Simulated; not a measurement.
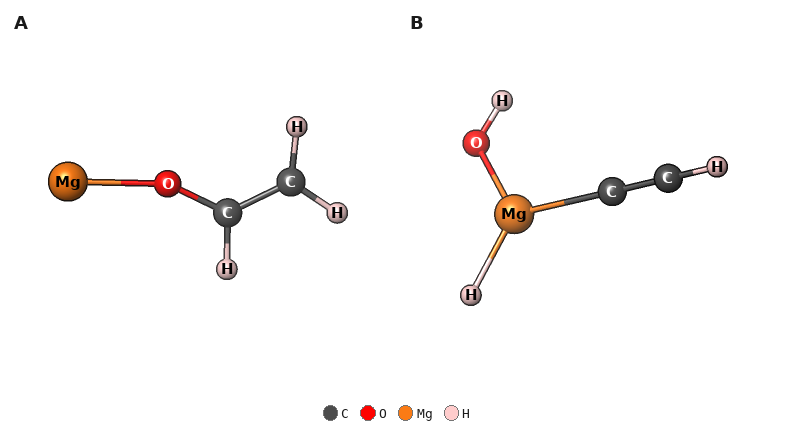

2 stationary structures of one formula. Charge −1, singlet. Geometries: PBE0-D4/def2-TZVPD. Electronic energies: RHF-CCSD(T) (frozen core)/def2-TZVPPD, without zero-point energy. No frequency run is at hand to confirm each as a minimum. Each is one conformer, not always the lowest.

Which structure is the most stable?

Answer. A is lowest (Cs); B lies 0.280 eV above it (Cs).

Give E(B) − E(A) in eV at these levels too: RHF-CCSD(T) (frozen core)/def2-TZVPPD; PBE0-D4/def2-TZVPPD; ωB97M-V/def2-TZVPPD; B3LYP-D4/def2-TZVPPD; PBE-D4/def2-TZVPPD; PBE0-D4/def2-TZVPD; r2SCAN-D4/def2-TZVPPD.

| level | E(B) − E(A) (eV) |
| --- | --- |
| RHF-CCSD(T) (frozen core)/def2-TZVPPD | +0.280 |
| PBE0-D4/def2-TZVPPD | +0.785 |
| ωB97M-V/def2-TZVPPD | +0.336 |
| B3LYP-D4/def2-TZVPPD | +0.514 |
| PBE-D4/def2-TZVPPD | +0.770 |
| PBE0-D4/def2-TZVPD | +0.806 |
| r2SCAN-D4/def2-TZVPPD | +0.513 |

Time and hardware: 14 timed runs behind this (inputs of 7 atoms) took 2.6 s to 2 min of wall time each (median 5.5 s), on 2 threads of Arm Neoverse V1. The hosts were shared, and the program was a development build.
